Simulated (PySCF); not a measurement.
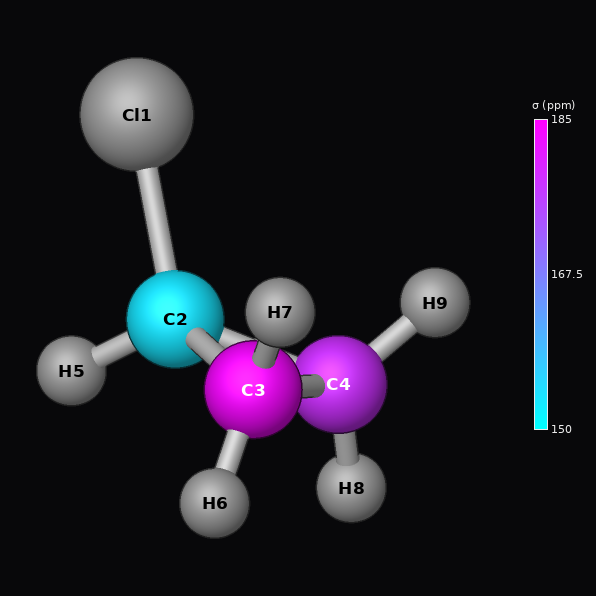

Atoms are coloured by their isotropic NMR shieldings (C only, the others grey). Geometry: a frame of a GFN2-xTB molecular-dynamics simulation, not a minimum. Properties computed with GIAO PBE0/pcSseg-1 NMR shielding, non-relativistic, gas phase (PySCF 2.14.0).

List the isotropic NMR shieldings of the C atoms.

```json
{"atom": "C2", "σ (ppm)": "153.6"}
{"atom": "C3", "σ (ppm)": "183.7"}
{"atom": "C4", "σ (ppm)": "178.2"}
```

Timing: the PBE0/pcSseg-1 NMR shielding run behind this (9 atoms in its input) took 12 s on one thread (processor not recorded).
